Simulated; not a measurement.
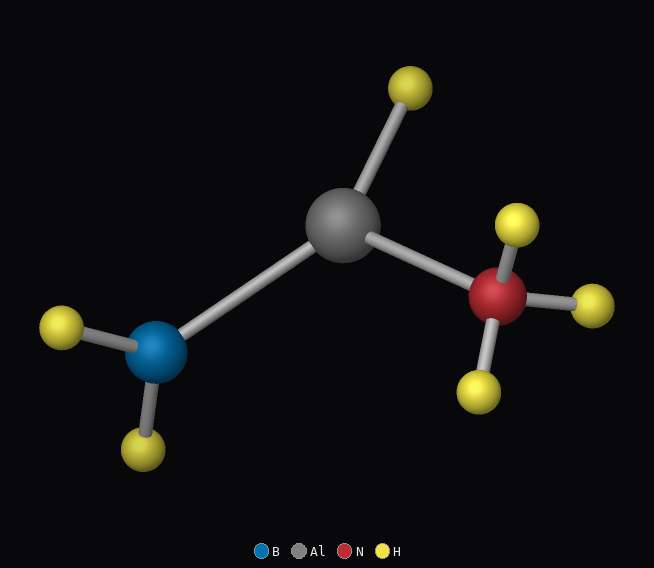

Charge +1, singlet. The computed structure is the end point of a PBE0-D4/def2-TZVP optimisation. No frequency run is at hand to confirm it as a minimum. Method: RKS PBE-D4/def2-TZVPP.

Predict the main results.

The species is AlBH6N(+) (`[BH2][AlH][NH3+]`).
- dispersion correction: −9.4 kJ/mol

The PBE-D4/def2-TZVPP run behind this (9 atoms in its input) took 1.9 s (wall time) on 2 threads of Arm Neoverse V1. The host was shared, and the program was a development build.
